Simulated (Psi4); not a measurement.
**C4H6 (1,2-butadiene) at B3LYP/6-31G(d) (spherical functions)**

Aim: the vertical singlet–triplet gap of C4H6 (1,2-butadiene) at B3LYP/6-31G* (spherical functions), from 2 runs. The job is set up through a Python script.

Program for the calculation: Psi4 1.11.

1 further run of the same task is left out (set aside as unsound or not needed).

### Step 1. The molecule

C4H6: 10 atoms, total charge 0, spin state singlet. As SMILES, `C=C=CC`. The shape is that of a PBE0-D4/def2-TZVP optimisation.

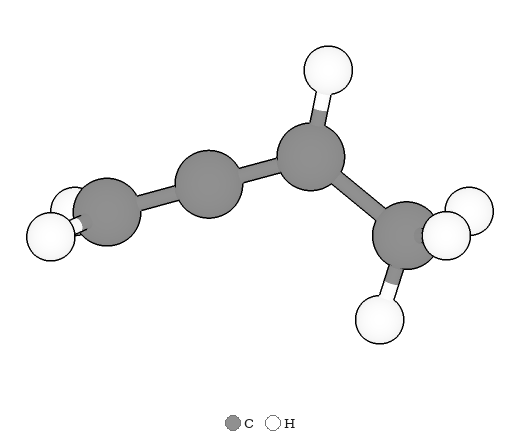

Viewed from a chosen angle; carbon grey, hydrogen white.

### Step 2. Energy and gradient at B3LYP/6-31G(d) (spherical functions)

c4h6.xyz

```xyz
10
C4H6
C     -1.028170     1.640200    -0.807680
C     -0.215030     0.655980    -0.558970
C      0.595630    -0.329840    -0.305630
C      0.514080    -1.216670     0.898340
H     -1.938560     1.489100    -1.379480
H     -0.821990     2.645600    -0.453790
H      1.393720    -0.527930    -1.019220
H      0.380720    -2.261210     0.601840
H     -0.317990    -0.932190     1.542300
H      1.437620    -1.163020     1.482300
```

job.py

```python
import psi4

psi4.set_memory('1600 MB')
psi4.set_num_threads(1)
psi4.set_output_file('run.log', False)

with open('c4h6.xyz') as f:
    atoms = ''.join(f.readlines()[2:])
mol = psi4.geometry('0 1\n' + atoms + 'symmetry c1\nno_reorient\nno_com')

psi4.set_options({
    'puream': True,
    'e_convergence': 1e-09,
    'd_convergence': 1e-08,
    'scf_type': 'pk',
    'dft_radial_points': 99,
    'dft_spherical_points': 590,
})

result, w = psi4.gradient('b3lyp/6-31G*', return_wfn=True)
psi4.oeprop(w, 'LOWDIN_CHARGES', 'MULLIKEN_CHARGES', 'MAYER_INDICES', title='B3LYP')
print('gradient / Eh bohr^-1')
print(result.np.round(6))
print(f'energy = {w.energy():.10f} Eh')
```

Command:

```console
$ python job.py
```

run.log:

```text
[...]
  Running in c1 symmetry.
[...]
  Nuclear repulsion =  102.773155451458948
[...]
  Multiplicity = 1
[...]
  Nalpha       = 15
  Nbeta        = 15
[...]
    Number of basis functions: 68
[...]
   @RKS iter   1:  -155.67536335878049   -3.53289e-01   1.04927e-02 ADIIS/DIIS
[...]
   @RKS iter  11:  -155.97218609629510   -5.37170e-12   4.51992e-09 DIIS
[...]
    Orbital Energies [Eh]
    ---------------------
    Doubly Occupied:
       1A    -10.187614     2A    -10.184803     3A    -10.176506
       4A    -10.176151     5A     -0.798195     6A     -0.732817
       7A     -0.649166     8A     -0.509466     9A     -0.459472
      10A     -0.437718    11A     -0.412816    12A     -0.410694
      13A     -0.373445    14A     -0.257820    15A     -0.246129
[...]
  @RKS Final Energy:  -155.97218609629510
   => Energetics <=
    Nuclear Repulsion Energy =            102.7731554514589476
    One-Electron Energy =                -411.5386828483834165
    Two-Electron Energy =                 172.1529352976839675
    DFT Exchange-Correlation Energy =     -19.3595939970545778
    Empirical Dispersion Energy =           0.0000000000000000
    VV10 Nonlocal Energy =                  0.0000000000000000
    Total Energy =                       -155.9721860962951041
[...]
 Multipole Moments:
 ------------------------------------------------------------------------------------
     Multipole            Electronic (a.u.)      Nuclear  (a.u.)        Total (a.u.)
 ------------------------------------------------------------------------------------
 L = 1.  Multiply by 2.5417464519 to convert [e a0] to [Debye]
 Dipole X            :          1.3266324           -1.2612410            0.0653914
 Dipole Y            :         -7.2084436            7.0833927           -0.1250509
 Dipole Z            :          7.3899024           -7.3126543            0.0772482
 Magnitude           :                                                    0.1608759
[...]
  -Total Gradient:
     Atom            X                  Y                   Z
    ------   -----------------  -----------------  -----------------
       1        0.003783759759    -0.004642185175     0.001243675720
       2        0.000525082300    -0.000647662040     0.000187094945
       3       -0.004717586181     0.002103354488     0.003063352676
       4       -0.000478556434     0.002619673761    -0.002754826067
       5        0.002175634927    -0.000965746086     0.001073424886
       6        0.000700413120    -0.002508793697    -0.000212911310
       7       -0.002005095686     0.001317069812     0.000807275964
       8        0.000285109385     0.002721596009     0.000103674291
       9        0.001744238595    -0.000335466068    -0.001687969150
      10       -0.002013123031     0.000338015798    -0.001822463065
[...]
  Mulliken Charges: (a.u.)
   Center  Symbol    Alpha    Beta     Spin     Total
       1     C     3.26484  3.26484  0.00000 -0.52967
       2     C     2.83237  2.83237  0.00000  0.33526
       3     C     3.14320  3.14320  0.00000 -0.28640
       4     C     3.23331  3.23331  0.00000 -0.46663
       5     H     0.41992  0.41992  0.00000  0.16016
       6     H     0.41992  0.41992  0.00000  0.16015
       7     H     0.42495  0.42495  0.00000  0.15010
       8     H     0.42108  0.42108  0.00000  0.15783
       9     H     0.41933  0.41933  0.00000  0.16134
      10     H     0.42107  0.42107  0.00000  0.15785
[...]
```

On the terminal:

```text
gradient / Eh bohr^-1
[[ 0.003784 -0.004642  0.001244]
 [ 0.000525 -0.000648  0.000187]
 [-0.004718  0.002103  0.003063]
 [-0.000479  0.00262  -0.002755]
 [ 0.002176 -0.000966  0.001073]
 [ 0.0007   -0.002509 -0.000213]
 [-0.002005  0.001317  0.000807]
 [ 0.000285  0.002722  0.000104]
 [ 0.001744 -0.000335 -0.001688]
 [-0.002013  0.000338 -0.001822]]
energy = -155.9721860963 Eh
```

It took 17 s on 1 thread of Intel Xeon Platinum 8488C (Sapphire Rapids), shared host; peak memory 1.2 GiB.

### Step 3. The triplet at the same level

calc.py

```python
import psi4

psi4.set_memory('1600 MB')
psi4.set_num_threads(1)
psi4.set_output_file('c4h6.out', False)

molecule = psi4.geometry("""
0 3
C     -1.028170     1.640200    -0.807680
C     -0.215030     0.655980    -0.558970
C      0.595630    -0.329840    -0.305630
C      0.514080    -1.216670     0.898340
H     -1.938560     1.489100    -1.379480
H     -0.821990     2.645600    -0.453790
H      1.393720    -0.527930    -1.019220
H      0.380720    -2.261210     0.601840
H     -0.317990    -0.932190     1.542300
H      1.437620    -1.163020     1.482300
units angstrom
symmetry c1
""")

psi4.set_options({
    'reference': 'uks',
    'puream': True,
    'e_convergence': 1e-09,
    'd_convergence': 1e-08,
    'scf_type': 'pk',
    'dft_radial_points': 99,
    'dft_spherical_points': 590,
    'maxiter': 100,
})

e = psi4.gradient("b3lyp/6-31G*")
print('gradient / Eh bohr^-1')
print(e.np.round(6))
for k, v in sorted(psi4.core.scalar_variables().items()):
    print(f'{k:45s} {v:18.10f}')
```

Command:

```console
$ python calc.py
```

c4h6.out, shortened:

```text
[...]
  Running in c1 symmetry.
[...]
  Nuclear repulsion =  102.773155451458933
[...]
  Multiplicity = 3
[...]
  Nalpha       = 16
  Nbeta        = 14
[...]
    Number of basis functions: 68
[...]
   @UKS iter   1:  -155.42893649608888   -1.06862e-01   1.11773e-02 DIIS/ADIIS
[...]
   @UKS iter  19:  -155.79409911288647   -4.80327e-12   6.39670e-09 DIIS
[...]
   @S^2 Observed:                2.011090171E+00
[...]
  @UKS Final Energy:  -155.79409911288647
   => Energetics <=
    Nuclear Repulsion Energy =            102.7731554514589334
    One-Electron Energy =                -411.3571543175662555
    Two-Electron Energy =                 172.1957047175476418
    DFT Exchange-Correlation Energy =     -19.4058049643267978
    Empirical Dispersion Energy =           0.0000000000000000
    VV10 Nonlocal Energy =                  0.0000000000000000
    Total Energy =                       -155.7940991128864709
[...]
 Multipole Moments:
 ------------------------------------------------------------------------------------
     Multipole            Electronic (a.u.)      Nuclear  (a.u.)        Total (a.u.)
 ------------------------------------------------------------------------------------
 L = 1.  Multiply by 2.5417464519 to convert [e a0] to [Debye]
 Dipole X            :         -0.3943970            0.2778785           -0.1165185
 Dipole Y            :          1.6598475           -1.5603883            0.0994592
 Dipole Z            :         -1.5945056            1.6109302            0.0164246
 Magnitude           :                                                    0.1540729
[...]
  -Total Gradient:
     Atom            X                  Y                   Z
    ------   -----------------  -----------------  -----------------
       1        0.128677542304    -0.156460947578     0.040254032685
       2       -0.134587522227     0.163744951425    -0.042180643223
       3        0.019188516798    -0.024689912804     0.007644800329
       4       -0.003789702033     0.010523033332    -0.008227290136
       5        0.002286153934    -0.003917983858     0.000292609311
       6        0.003226533684    -0.002837389571     0.001486264519
       7       -0.013525176819     0.009438826340     0.004196770934
       8       -0.000086706530     0.003904320088     0.000067712877
       9        0.001584896262    -0.000544114655    -0.001236147872
      10       -0.002974657229     0.000839138869    -0.002297863964
[...]
```

Standard output:

```text
gradient / Eh bohr^-1
[[ 1.28678e-01 -1.56461e-01  4.02540e-02]
 [-1.34588e-01  1.63745e-01 -4.21810e-02]
 [ 1.91890e-02 -2.46900e-02  7.64500e-03]
 [-3.79000e-03  1.05230e-02 -8.22700e-03]
 [ 2.28600e-03 -3.91800e-03  2.93000e-04]
 [ 3.22700e-03 -2.83700e-03  1.48600e-03]
 [-1.35250e-02  9.43900e-03  4.19700e-03]
 [-8.70000e-05  3.90400e-03  6.80000e-05]
 [ 1.58500e-03 -5.44000e-04 -1.23600e-03]
 [-2.97500e-03  8.39000e-04 -2.29800e-03]]
CURRENT ENERGY                                   -155.7940991129
CURRENT REFERENCE ENERGY                         -155.7940991129
DD SOLVATION ENERGY                                 0.0000000000
DFT FUNCTIONAL TOTAL ENERGY                      -155.7940991129
DFT TOTAL ENERGY                                 -155.7940991129
DFT VV10 ENERGY                                     0.0000000000
DFT XC ENERGY                                     -19.4058049643
GRID ELECTRONS ALPHA                               16.0000003086
GRID ELECTRONS BETA                                14.0000002771
GRID ELECTRONS TOTAL                               30.0000005857
NUCLEAR REPULSION ENERGY                          102.7731554515
ONE-ELECTRON ENERGY                              -411.3571543176
PCM POLARIZATION ENERGY                             0.0000000000
PE ENERGY                                           0.0000000000
SCF ITERATION ENERGY                             -155.7940991129
SCF ITERATIONS                                     19.0000000000
SCF TOTAL ENERGY                                 -155.7940991129
TWO-ELECTRON ENERGY                               172.1957047175
XC GRID RADIAL POINTS                              99.0000000000
XC GRID SPHERICAL POINTS                          590.0000000000
XC GRID TOTAL POINTS                           549593.0000000000
```

It took 36 s on 1 thread of Intel Xeon Platinum 8488C (Sapphire Rapids), shared host; peak memory 1.2 GiB.

### Step 4. Outcome

Level: B3LYP/6-31G* (spherical functions).

| quantity | value |
| --- | --- |
| singlet: total energy | -155.97219 Eh |
| singlet: dipole moment | 0.41 D |
| singlet: HOMO energy | -6.70 eV |
| singlet: LUMO energy | 0.75 eV |
| singlet: HOMO–LUMO gap | 7.44 eV |
| singlet: largest force on an atom | 0.315 eV/Å |
| triplet: total energy | -155.79410 Eh |
| triplet: dipole moment | 0.39 D |
| triplet: HOMO energy (highest over α and β) | -2.23 eV |
| triplet: ⟨S²⟩ | 2.011 |
| triplet: largest force on an atom | 11.113 eV/Å |
| vertical energy of the triplet above the singlet | 4.846 eV |

What this shows: At this shape the triplet lies 4.85 eV (468 kJ/mol) above the singlet. The largest force (singlet) is 0.31 eV/Å: the shape isn't a stationary point for this species at this level.
